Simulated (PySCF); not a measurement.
NMR shielding calculation of Ge2PNH8

System: Ge2PNH8, SMILES [NH2][GeH2][GeH2][PH2].
Method: GIAO PBE/def2-SVP NMR shielding, non-relativistic, gas phase (PySCF 2.14.0).

The geometry comes from this level: GFN2-xTB. Figures and captions count atoms from 1; the log counts them from 0 in places.

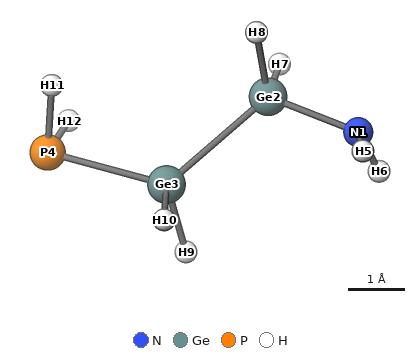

Figure 1. The structure (ball-and-stick view, seen at a tilt; atoms are numbered from 1 in the order of the input). Sticks mark near contacts. Bond lengths as drawn: Ge–Ge 2.44 Å, Ge–H 1.51 to 1.52 Å, Ge–N 1.82 Å, Ge–P 2.30 Å, H–N 1.01 Å and H–P 1.39 Å.

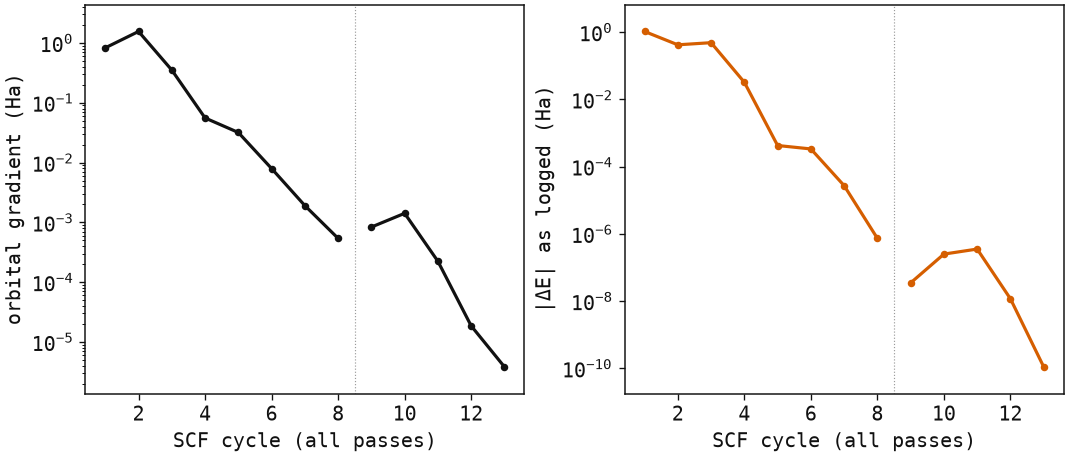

Figure 2. Convergence of the self-consistent field: orbital gradient and size of the energy change against the SCF cycle. The dotted line marks the change from a coarse to the final integration grid. The first 8 cycles use a coarse grid, the final grid takes over at cycle 9, and the field converges after 13 cycles in all.

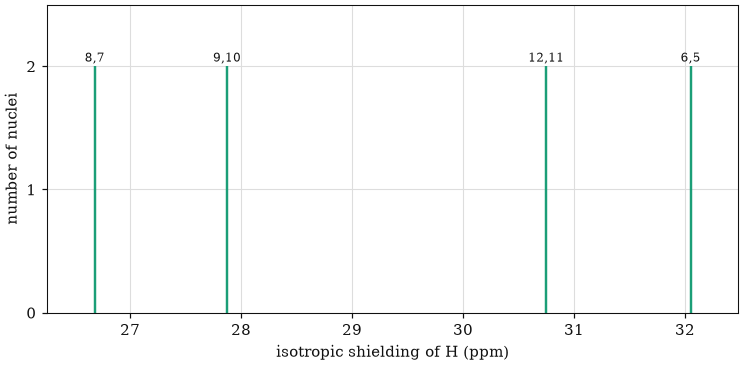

Figure 3. Isotropic shieldings of the hydrogen nuclei in this fixed geometry, labelled by atom number; shielding grows to the right, so chemical shift grows to the left. The least shielded is H8 (26.7 ppm), the most shielded H5 (32.1 ppm).

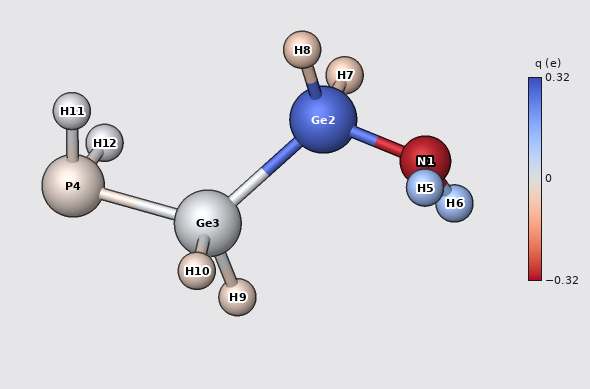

Figure 4. Mulliken charges, as the colour of each atom (ball-and-stick view, seen at a tilt; atoms are numbered from 1 in the order of the input). By element: N −0.30, Ge +0.01 to +0.27, P −0.02 and H −0.06 to +0.11 e.

The input and output of the run follow.

**Input file**
```
{"job": {"kind": "nmr", "xc": "PBE", "basis": "def2-SVP", "pop": true}, "charge": 0, "multiplicity": 1}
N      2.539349    -0.491795     0.451275
Ge     1.117406     0.218038    -0.426142
Ge    -1.076265    -0.252581     0.520232
P     -3.019394     0.531943    -0.421225
H      2.669281    -0.169676     1.401541
H      2.583318    -1.502305     0.465029
H      1.263721    -0.292869    -1.841136
H      1.418842     1.698245    -0.472827
H     -1.244613    -1.758888     0.686580
H     -1.084813     0.173534     1.983796
H     -2.481518     1.782462    -0.689484
H     -2.684116     0.063206    -1.683666
```

The first line tells a small driver script what to run in PySCF; the rest is the geometry in Å.

Command:
```bash
OMP_NUM_THREADS=1 python <driver script> task.json out
```

**What the program printed**
```
coarse grid: 46144 points
cycle   1  E = -4553.2853267418  dE = -1.040e+00  |g| = 8.263e-01  |ddm| = 3.327e+00
cycle   2  E = -4552.8678791583  dE =  4.174e-01  |g| = 1.551e+00  |ddm| = 2.247e+00
cycle   3  E = -4553.3507113105  dE = -4.828e-01  |g| = 3.509e-01  |ddm| = 2.093e+00
cycle   4  E = -4553.3827984627  dE = -3.209e-02  |g| = 5.557e-02  |ddm| = 4.507e-01
cycle   5  E = -4553.3832203713  dE = -4.219e-04  |g| = 3.178e-02  |ddm| = 1.190e-01
cycle   6  E = -4553.3835538819  dE = -3.335e-04  |g| = 7.939e-03  |ddm| = 5.933e-02
cycle   7  E = -4553.3835809025  dE = -2.702e-05  |g| = 1.906e-03  |ddm| = 1.646e-02
cycle   8  E = -4553.3835816325  dE = -7.300e-07  |g| = 5.400e-04  |ddm| = 2.599e-03
final grid: 91976 points
cycle   9  E = -4553.3835006217  dE =  3.456e-08  |g| = 8.343e-04  |ddm| = 2.056e-03
cycle  10  E = -4553.3835003733  dE =  2.484e-07  |g| = 1.416e-03  |ddm| = 1.959e-03
cycle  11  E = -4553.3835007240  dE = -3.507e-07  |g| = 2.235e-04  |ddm| = 1.389e-03
cycle  12  E = -4553.3835007356  dE = -1.163e-08  |g| = 1.862e-05  |ddm| = 2.577e-04
cycle  13  E = -4553.3835007357  dE = -1.100e-10  |g| = 3.847e-06  |ddm| = 2.995e-05
converged SCF energy = -4553.3835007357

GIAO shielding tensors (ppm)
atom      isotropic    diamagn.    paramagn.     s11        s22        s33       span
  0 N      260.483     310.433     -49.950    240.412    252.402    288.635     48.222
  1 Ge    1514.266    2756.352   -1242.086   1327.638   1531.679   1683.481    355.844
  2 Ge    1673.234    2757.758   -1084.524   1571.604   1658.369   1789.730    218.126
  3 P      653.298     963.753    -310.455    593.722    650.985    715.188    121.466
  4 H       32.053      30.537       1.516     23.960     28.833     43.366     19.407
  5 H       32.048      30.537       1.511     23.976     28.754     43.415     19.439
  6 H       26.681      29.991      -3.310     19.411     22.980     37.653     18.242
  7 H       26.680      29.967      -3.286     19.363     22.988     37.689     18.326
  8 H       27.865      30.286      -2.420     20.993     23.325     39.278     18.285
  9 H       27.881      30.240      -2.359     20.880     23.396     39.366     18.486
 10 H       30.752      30.675       0.077     24.783     28.842     38.630     13.847
 11 H       30.747      30.607       0.140     24.911     28.632     38.698     13.788
```

**Key numbers**

| quantity | value |
| --- | --- |
| outcome | converged |
| total energy | −4553.383501 hartree |
| HOMO | −5.43 eV |
| LUMO | −1.01 eV |
| dipole moment | 0.99 D |
| isotropic shielding, N | 260.5 ppm |
| isotropic shielding, Ge | 1514.3 to 1673.2 ppm |
| isotropic shielding, P | 653.3 ppm |
| isotropic shielding, H | 26.7 to 32.1 ppm |
| hardware | 1 CPU thread, shared host |
| wall time | 25 s |
| peak memory | 0.67 GiB |

**Notes**

Settings chosen away from the usual ones: PBE/def2-SVP. Spin–orbit coupling is left out, which matters for the heavy atoms.

Hardware: one thread of Arm Neoverse V1. The machine was shared with other jobs.
